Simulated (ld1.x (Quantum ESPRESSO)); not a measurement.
# A TM potential for Cr, from input to tests

Task: generate the file, and judge it by its errors in other configurations, its logarithmic derivatives, its ghosts and its cutoff.

Program: ld1.x (Quantum ESPRESSO) 7.5. Reference atom: PBE, scalar-relativistic, spherical and spin-unpolarised. All values are calculated.

## 1. The design

Typed settings, in words:

* element: chromium (Cr, Z = 24)
* type: norm-conserving Troullier–Martins (Kleinman–Bylander form)
* frozen core: [Ar]
* valence charge: 6
* reference configuration: 3d5 4s1 4p0
* partial waves: 4s (bound): rc 2.90 bohr; 4p (bound, empty): rc 2.60 bohr; 3d (bound): rc 1.20 bohr
* local potential: the d channel
* core correction: a·sin(br)/r model core inside 1.15 bohr

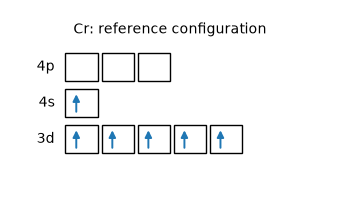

The outer shells as boxes. The arrows follow Hund's rule for the drawing; the calculation itself is spin-unpolarised.

The nodes and maxima of the atom's own shells, from an earlier all-electron run, set the scale for the radii.

All-electron outer shells of the reference configuration (PBE, scalar-relativistic, ld1.x):

```csv
shell,level (eV),outermost node (bohr),outermost maximum (bohr)
3s,-73.99,0.36,0.78
3p,-45.44,0.33,0.80
4s,-4.01,1.12,2.74
3d,-2.91,–,0.84
4p,-0.99,1.25,3.94
```

## 2. Generating the potential

File Cr.in:

```
 &input
   title='Cr', zed=24., rel=1, dft='PBE', iswitch=3,
   config='[Ar] 3d5 4s1 4p0',
   nld=3, rlderiv=3.15, eminld=-2.0, emaxld=5.0, deld=0.02
 /
 &inputp
   pseudotype=2, tm=.true., lloc=2,
   nlcc=.true., rcore=1.15,
   file_pseudopw='Cr.UPF', file_wfcaegen='ae.wfc', file_wfcncgen='nc.wfc', file_beta='beta', file_chi='chi'
 /
3
4S  1  0   1.00   0.00  2.90  2.90  0.0
4P  2  1   0.00   0.00  2.60  2.60  0.0
3D  3  2   5.00   0.00  1.20  1.20  0.0
 &test
   configts(1)='3d5 4s1 4p0'
 /
```

Command:

```console
ld1.x < Cr.in > Cr.out
```

The output, Cr.out (without the banner and most projector matrices):

```text
     Program LD1 v.7.5
     --------------------------- All-electron run ----------------------------

     Cr
     scalar relativistic calculation

     atomic number is 24.00
     dft =PBE   lsd =0 sic =0 latt =0  beta=0.20 tr2=1.0E-14
     Exchange-correlation= PBE
                           (   1   4   3   4   0   0   0)
     mesh =1183 r(mesh) =  99.18097 a.u. xmin = -7.00 dx = 0.01250
     1 Ry =  13.60569312 eV, c = 137.03599908

     n l     nl                  e(Ry)          e(Ha)          e(eV)
     1 0     1S 1( 2.00)      -432.2430      -216.1215     -5880.9659
     2 0     2S 1( 2.00)       -49.0343       -24.5172      -667.1462
     2 1     2P 1( 6.00)       -41.2106       -20.6053      -560.6988
     3 0     3S 1( 2.00)        -5.4382        -2.7191       -73.9910
     3 1     3P 1( 6.00)        -3.3400        -1.6700       -45.4429
     3 2     3D 1( 5.00)        -0.2141        -0.1070        -2.9129
     4 0     4S 1( 1.00)        -0.2945        -0.1473        -4.0069
     4 1     4P 1( 0.00)        -0.0727        -0.0363        -0.9885

     final scf error:  2.9E-15 reached in  30 iterations

     Etot =   -2101.058399 Ry,   -1050.529200 Ha,  -28586.355814 eV

     Ekin =    2122.324354 Ry,    1061.162177 Ha,   28875.693865 eV
     Encl =   -5013.937674 Ry,   -2506.968837 Ha,  -68218.097330 eV
     Eh   =     887.776586 Ry,     443.888293 Ha,   12078.815786 eV
     Exc  =     -97.221665 Ry,     -48.610832 Ha,   -1322.768135 eV

     normalization and overlap integrals

     s(1S/1S) =  1.000000  <r> =   0.0636  <r2> =    0.0054  r(max) =   0.0417
     s(2S/2S) =  1.000000  <r> =   0.2931  <r2> =    0.1015  r(max) =   0.2428
     s(2P/2P) =  1.000000  <r> =   0.2598  <r2> =    0.0831  r(max) =   0.1988
     s(3S/3S) =  1.000000  <r> =   0.9019  <r2> =    0.9400  r(max) =   0.7764
     s(3P/3P) =  1.000000  <r> =   0.9660  <r2> =    1.1034  r(max) =   0.7961
     s(3D/3D) =  1.000000  <r> =   1.5165  <r2> =    3.3298  r(max) =   0.8369
     s(4S/4S) =  1.000000  <r> =   3.4357  <r2> =   13.7956  r(max) =   2.7441
     s(4P/4P) =  1.000000  <r> =   5.2574  <r2> =   33.3166  r(max) =   3.9430

     ------------------------ End of All-electron run ------------------------

     --------------------- Generating NC pseudopotential ---------------------

      Generating local pot.: lloc=2, matching radius rcloc =   1.2000

      Computing core charge for nlcc:

       r > 1.16 : true rho core
       r < 1.16 : rho core = a sin(br)/r    a=   8.86  b=   2.19

      Integrated core pseudo-charge :   6.93

      Wfc   4S  rcut= 2.921  Using Troullier-Martins method

      Wfc   4P  rcut= 2.578  Using Troullier-Martins method

     ------------------- End of pseudopotential generation -------------------

     [... the all-electron block is printed once more ...]


     Computing logarithmic derivative in   3.16837
     Computing logarithmic derivative in   3.16837
     Computing the partial wave expansion
     R is outside the sphere for l=    0 j= 0.00
     R is outside the sphere for l=    1 j= 0.00
       no projector for channel:   2

     ---------------------- Testing the pseudopotential ----------------------

     Cr
     scalar relativistic calculation

     atomic number is 24.00   valence charge is  6.00
     dft =PBE   lsd =0 sic =0 latt =0  beta=0.20 tr2=1.0E-14
     mesh =1183 r(mesh) =  99.18097 xmin = -7.00 dx = 0.01250

     n l     nl             e AE (Ry)        e PS (Ry)    De AE-PS (Ry)
     3 2     3D   1( 5.00)       -0.21409       -0.21409       -0.00001
     1 0     4S   1( 1.00)       -0.29450       -0.29450        0.00000
     2 1     4P   1( 0.00)       -0.07265       -0.07265       -0.00000

     eps = 5.2E-16  iter = 20

     Etot =   -2101.058399 Ry,   -1050.529200 Ha,  -28586.355814 eV
     Etotps =   -29.602374 Ry,     -14.801187 Ha,    -402.760812 eV

     Ekin =      42.717467 Ry,      21.358733 Ha,     581.200745 eV
     Encl =     -75.125709 Ry,     -37.562855 Ha,   -1022.137343 eV
     Ehrt =      19.431643 Ry,       9.715822 Ha,     264.380978 eV
     Ecxc =     -16.985053 Ry,      -8.492527 Ha,    -231.093424 eV
     (Ecc =      -9.436491 Ry,      -4.718246 Ha,    -128.390006 eV)
     Epseu=       0.359278 Ry,       0.179639 Ha,       4.888232 eV

     ---------------------- End of pseudopotential test ----------------------
```

Wall time 2 s (1 thread of AMD EPYC 9R45, shared host). (Generation and the later configuration tests together.)

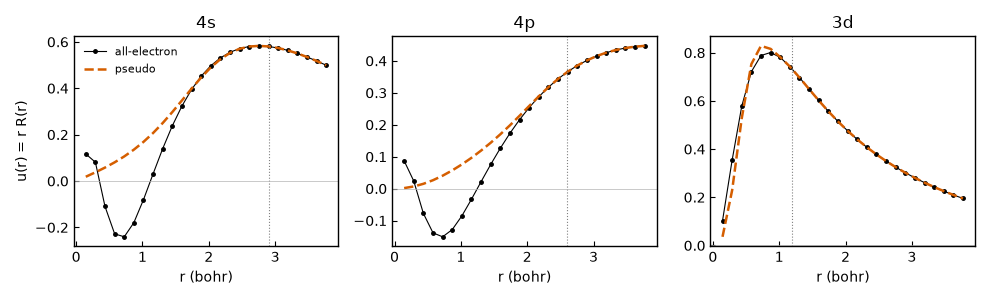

Bound waves of the atom and their pseudo partners (4s, 4p, 3d), with the matching radii dotted. The curves join 26 sampled radii, too few to resolve the innermost nodes.

## 3. Configuration tests

File Cr.test.in:

```
 &input
   title='Cr', zed=24., rel=1, dft='PBE', iswitch=2,
   config='[Ar] 3d5 4s1 4p0'
 /
 &test
   file_pseudo='Cr.UPF', nconf=8,
   configts(1)='3d5 4s1 4p0',
   configts(2)='3d5 4s0 4p0',
   configts(3)='3d4 4s0 4p0',
   configts(4)='3d3 4s0 4p0',
   configts(5)='3d4 4s1 4p0',
   configts(6)='3d5.5 4s0.5 4p0',
   configts(7)='3d2 4s0 4p0',
   configts(8)='3d5 4s0 4p1'
 /
```

Command:

```console
ld1.x < Cr.test.in > Cr.test.out
```

Cr.test.out, the pseudopotential blocks, each with the warnings that came before it:

```text
     ---------------------- Testing the pseudopotential ----------------------

     Cr
     scalar relativistic calculation

     atomic number is 24.00   valence charge is  6.00
     dft =PBE   lsd =0 sic =0 latt =0  beta=0.20 tr2=1.0E-14
     mesh =1183 r(mesh) =  99.18097 xmin = -7.00 dx = 0.01250

     n l     nl             e AE (Ry)        e PS (Ry)    De AE-PS (Ry)
     3 2     3D   1( 5.00)       -0.21409       -0.21409       -0.00001
     1 0     4S   1( 1.00)       -0.29450       -0.29450        0.00000
     2 1     4P   1( 0.00)       -0.07265       -0.07265       -0.00000

     eps = 1.4E-15  iter = 20

     Etot =   -2101.058399 Ry,   -1050.529200 Ha,  -28586.355814 eV
     Etotps =   -29.602373 Ry,     -14.801187 Ha,    -402.760806 eV

     Ekin =      42.717468 Ry,      21.358734 Ha,     581.200757 eV
     Encl =     -75.125709 Ry,     -37.562855 Ha,   -1022.137347 eV
     Ehrt =      19.431643 Ry,       9.715822 Ha,     264.380977 eV
     Ecxc =     -16.985053 Ry,      -8.492527 Ha,    -231.093424 eV
     (Ecc =      -9.436491 Ry,      -4.718246 Ha,    -128.390006 eV)
     Epseu=       0.359278 Ry,       0.179639 Ha,       4.888231 eV

     ---------------------- End of pseudopotential test ----------------------

     ---------------------- Testing the pseudopotential ----------------------

     Cr
     [...]
     n l     nl             e AE (Ry)        e PS (Ry)    De AE-PS (Ry)
     3 2     3D   1( 5.00)       -0.72577       -0.72299       -0.00278
     1 0     4S   1( 0.00)       -0.73147       -0.73479        0.00332
     2 1     4P   1( 0.00)       -0.44104       -0.44376        0.00272

     eps = 4.6E-15  iter = 15

     Etot =   -2100.551196 Ry,   -1050.275598 Ha,  -28579.454958 eV
     Etotps =   -29.093707 Ry,     -14.546853 Ha,    -395.840045 eV
     dEtot_ae =       0.507204 Ry
     dEtot_ps =       0.508667 Ry,   Delta E=      -0.001463 Ry

     [...]
     ---------------------- End of pseudopotential test ----------------------

     Warning: n=1, l=0 expected 0 nodes, found 1
     Warning: n=2, l=1 expected 0 nodes, found 1
     ---------------------- Testing the pseudopotential ----------------------

     Cr
     [...]
     n l     nl             e AE (Ry)        e PS (Ry)    De AE-PS (Ry)
     3 2     3D   1( 4.00)       -1.67988       -1.70030        0.02042  !
     1 0     4S   1( 0.00)       -1.37009       -1.51886        0.14876  !
     2 1     4P   1( 0.00)       -0.98872       -0.98872        0.00000

     eps = 3.5E-15  iter = 23

     Etot =   -2099.371357 Ry,   -1049.685678 Ha,  -28563.402430 eV
     Etotps =   -27.908794 Ry,     -13.954397 Ha,    -379.718483 eV
     dEtot_ae =       1.687043 Ry
     dEtot_ps =       1.693580 Ry,   Delta E=      -0.006537 Ry

     [...]
     ---------------------- End of pseudopotential test ----------------------

     ---------------------- Testing the pseudopotential ----------------------

     Cr
     [...]
     n l     nl             e AE (Ry)        e PS (Ry)    De AE-PS (Ry)
     3 2     3D   1( 3.00)       -2.87533       -2.97152        0.09619  !
     1 0     4S   1( 0.00)       -2.13084       -2.13084        0.00000
     2 1     4P   1( 0.00)       -1.66504       -1.66504        0.00000

     eps = 4.5E-15  iter = 12

     Etot =   -2097.111372 Ry,   -1048.555686 Ha,  -28532.653770 eV
     Etotps =   -25.595182 Ry,     -12.797591 Ha,    -348.240188 eV
     dEtot_ae =       3.947027 Ry
     dEtot_ps =       4.007192 Ry,   Delta E=      -0.060164 Ry

     [...]
     ---------------------- End of pseudopotential test ----------------------

     ---------------------- Testing the pseudopotential ----------------------

     Cr
     [...]
     n l     nl             e AE (Ry)        e PS (Ry)    De AE-PS (Ry)
     3 2     3D   1( 4.00)       -1.01463       -1.02612        0.01148  !
     1 0     4S   1( 1.00)       -0.83821       -0.83592       -0.00228
     2 1     4P   1( 0.00)       -0.51648       -0.59539        0.07891  !

     eps = 5.4E-15  iter = 17

     Etot =   -2100.471365 Ry,   -1050.235683 Ha,  -28578.368807 eV
     Etotps =   -29.011302 Ry,     -14.505651 Ha,    -394.718874 eV
     dEtot_ae =       0.587034 Ry
     dEtot_ps =       0.591071 Ry,   Delta E=      -0.004037 Ry

     [...]
     ---------------------- End of pseudopotential test ----------------------

     ---------------------- Testing the pseudopotential ----------------------

     Cr
     [...]
     n l     nl             e AE (Ry)        e PS (Ry)    De AE-PS (Ry)
     3 2     3D   1( 5.50)       -0.14274       -0.14207       -0.00067
     1 0     4S   1( 0.50)       -0.27284       -0.27549        0.00266
     2 1     4P   1( 0.00)       -0.06427       -0.06580        0.00152

     eps = 6.0E-15  iter = 21

     Etot =   -2101.005039 Ry,   -1050.502520 Ha,  -28585.629816 eV
     Etotps =   -29.548033 Ry,     -14.774016 Ha,    -402.021468 eV
     dEtot_ae =       0.053360 Ry
     dEtot_ps =       0.054340 Ry,   Delta E=      -0.000981 Ry

     [...]
     ---------------------- End of pseudopotential test ----------------------

     ---------------------- Testing the pseudopotential ----------------------

     Cr
     [...]
     n l     nl             e AE (Ry)        e PS (Ry)    De AE-PS (Ry)
     3 2     3D   1( 2.00)       -4.26285       -4.48616        0.22331  !
     1 0     4S   1( 0.00)       -2.99021       -2.99021        0.00000
     2 1     4P   1( 0.00)       -2.44832       -2.44832        0.00000

     eps = 6.2E-15  iter = 10

     Etot =   -2093.556959 Ry,   -1046.778479 Ha,  -28484.293517 eV
     Etotps =   -21.884624 Ry,     -10.942312 Ha,    -297.755473 eV
     dEtot_ae =       7.501440 Ry
     dEtot_ps =       7.717750 Ry,   Delta E=      -0.216309 Ry

     [...]
     ---------------------- End of pseudopotential test ----------------------

     ---------------------- Testing the pseudopotential ----------------------

     Cr
     [...]
     n l     nl             e AE (Ry)        e PS (Ry)    De AE-PS (Ry)
     3 2     3D   1( 5.00)       -0.31390       -0.31291       -0.00098
     1 0     4S   1( 0.00)       -0.36372       -0.36451        0.00079
     2 1     4P   1( 1.00)       -0.12692       -0.12711        0.00020

     eps = 7.9E-15  iter = 18

     Etot =   -2100.829013 Ry,   -1050.414507 Ha,  -28583.234855 eV
     Etotps =   -29.372660 Ry,     -14.686330 Ha,    -399.635404 eV
     dEtot_ae =       0.229386 Ry
     dEtot_ps =       0.229713 Ry,   Delta E=      -0.000327 Ry

     [...]
     ---------------------- End of pseudopotential test ----------------------
```

Energies count from the reference configuration 3d5 4s1 4p0; the error is all-electron less pseudo. A star marks tests that logged a warning.

```csv
valence configuration,charge,ΔE all-electron (eV),error AE − PS (meV)
3d5 4s0 4p0,+1,6.901,-20
3d4 4s0 4p0 *,+2,22.953,-89
3d3 4s0 4p0,+3,53.702,-819
3d4 4s1 4p0,+1,7.987,-55
3d5.5 4s0.5 4p0,0,0.726,-13
3d2 4s0 4p0,+4,102.062,-2943
3d5 4s0 4p1,0,3.121,-4.4
```

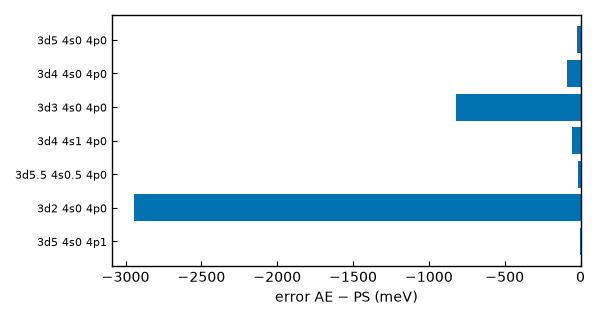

Error of the potential in each test configuration.

## 4. Does it scatter like the atom?

Taken from the files of the generation run. The phase is arctan(r·u′/u) with u = r·R, unwrapped, with energies in Ry. A pole is an energy at which the radial function vanishes at the test radius. The pseudo phase is shifted by a multiple of π to meet the all-electron one at the reference energy. Levels narrower than the energy grid can be missing from the poles. The last column is the largest difference on the grid between −1 and +1 Ry.

```tsv
channel	radius (bohr)	reference (Ry)	poles AE	poles PS	window around the reference with phases within 0.05 rad (Ry)	largest difference near zero (rad)
s	3.17	-0.29	0.81	0.69, 2.02	below 0.9	0.045
p	3.17	-0.07	1.55	1.40, 4.86	below 1.8	0.018
d	3.17	-0.21	-0.11, 2.90	-0.11, 2.93	below 4.6	0.007
```

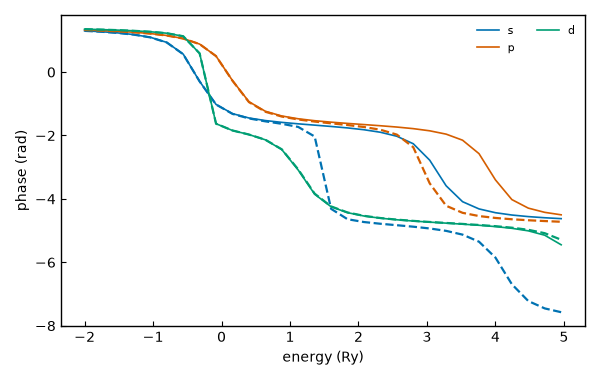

Phases by channel: all-electron solid, pseudo dashed.

## 5. Cutoff and ghost test in a Bessel basis

A separate test, outside the generator: the pseudo-atom's Hamiltonian at the reference potential is diagonalised in spherical Bessel functions j_l(qr) that vanish at 20 bohr, with q² up to the cutoff.

All-electron valence levels (Ry): 4s -0.2945, 4p -0.0727, 3d -0.2141. The lowest levels of each channel (Ry) by cutoff; the last column sums, over occupied levels, occupation times the distance from the level at 400 Ry. A positive value at high cutoff is not a bound level.

| cutoff (Ry) | s #1 | s #2 | p #1 | p #2 | d #1 | f #1 | Σ f·Δε (mRy) |
| --- | --- | --- | --- | --- | --- | --- | --- |
| 8 | -4.2479 | -0.2922 | -0.0726 | 0.0493 | 0.0491 | 0.1056 | 1318.4 |
| 15 | -10.5854 | -0.2943 | -0.3073 | -0.0726 | 0.0485 | 0.1056 | 1313.0 |
| 30 | -17.0395 | -0.2945 | -4.3418 | -0.0726 | 0.0467 | 0.1056 | 1303.9 |
| 45 | -19.4089 | -0.2945 | -6.8348 | -0.0726 | 0.0406 | 0.1056 | 1273.2 |
| 60 | -20.2666 | -0.2945 | -7.9385 | -0.0726 | -0.0136 | 0.1056 | 1002.4 |
| 90 | -20.5973 | -0.2945 | -8.6970 | -0.0726 | -0.1710 | 0.1056 | 215.3 |
| 140 | -20.6147 | -0.2945 | -8.8006 | -0.0726 | -0.2137 | 0.1056 | 2.2 |
| 160 | -20.6159 | -0.2945 | -8.8008 | -0.0726 | -0.2140 | 0.1056 | 0.6 |
| 200 | -20.6179 | -0.2945 | -8.8016 | -0.0726 | -0.2140 | 0.1056 | 0.4 |
| 400 | -20.6183 | -0.2945 | -8.8023 | -0.0726 | -0.2141 | 0.1056 | 0.0 |

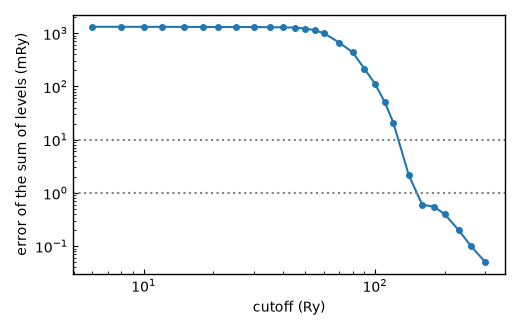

Occupation-weighted error of the valence levels against the cutoff; the dotted lines mark 10 and 1 mRy.

The sum stays within 10 mRy from 140 Ry and within 1 mRy from 160 Ry. The sum leaves out empty levels, which can need more. Ghost test: ghost states, bound below the all-electron valence or empty levels of the same l: s at -280.5 eV, p at -119.8 eV.

## 6. What came out

```
                                                quantity                             value
               cutoffs for 10 and 1 mRy, occupied levels                 140 Ry and 160 Ry
                                            bound ghosts  s at -280.53 eV, p at -119.76 eV
                            largest test error (AE − PS)        -2943 meV, for 3d2 4s0 4p0
largest phase difference near zero energy, channels read                         0.045 rad
```

**Reading.** It has a bound ghost (s, p), a state that the atom doesn't have, and that rules the file out. The worst unpolarised test, 3d2 4s0 4p0, is off by 2943 meV on 102.1 eV; by total energies transferability rates as poor. That test lies far up in energy; among those under 40 eV, nearer to bonding, the largest error is 89 meV. The potential is very hard: the looser tolerance needs 140 Ry. The slowest occupied level is 3d: taken alone it needs 140 Ry to come within 1 mRy, against 12 Ry for 4s. Of the channels read, s scatters worst near zero energy, by up to 0.05 rad. All of this concerns the isolated atom, not yet a solid.
